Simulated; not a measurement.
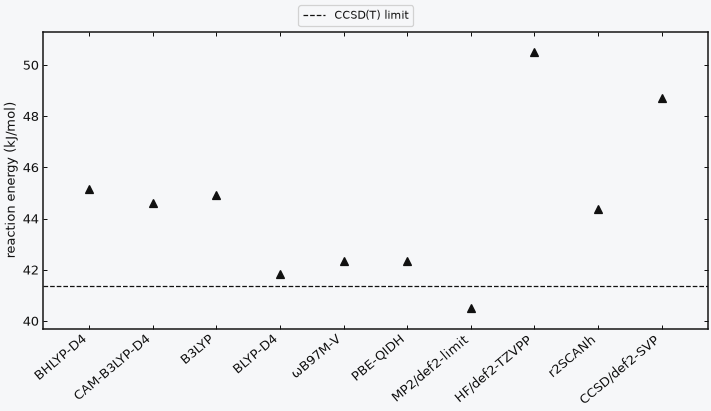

Electronic reaction energy of CH₆BNO₂ (COB(N)O) + CH₄FN (NCF) → CH₆BFN₂O (NB(O)NCF) + CH₄O (CO) (SMILES in brackets) at several levels (functionals in def2-TZVPP unless a basis is named), isolated molecules at PBE0-D4 triple-zeta geometries, minima by their frequencies, no zero-point or thermal terms. The line is frozen-core CCSD(T) at the basis limit (MP2 extrapolated from triple and quadruple zeta, plus CCSD(T) less MP2 in a smaller set). PBE-QIDH holds a correlation term that converges slowly with the basis, so part of the distance to the limit is basis error. No dispersion term is added to B3LYP, PBE-QIDH and r2SCANh. The distance of CCSD/def2-SVP to the limit includes basis error.

Which level comes closest to the line (CCSD(T) limit), and which misses most?

Closest BLYP-D4 (41.8 kJ/mol), against 41.4 kJ/mol; farthest HF/def2-TZVPP (50.5 kJ/mol).

Give the values.

| level | kJ/mol | less CCSD(T) limit |
| --- | --- | --- |
| BHLYP-D4 | 45.1 | 3.8 |
| CAM-B3LYP-D4 | 44.6 | 3.2 |
| B3LYP | 44.9 | 3.6 |
| BLYP-D4 | 41.8 | 0.5 |
| ωB97M-V | 42.3 | 1.0 |
| PBE-QIDH | 42.4 | 1.0 |
| MP2/def2-limit | 40.5 | −0.9 |
| HF/def2-TZVPP | 50.5 | 9.1 |
| r2SCANh | 44.4 | 3.0 |
| CCSD/def2-SVP | 48.7 | 7.3 |
| CCSD(T) limit | 41.4 | 0.0 |

Known limits of this run: one conformer of each flexible molecule.
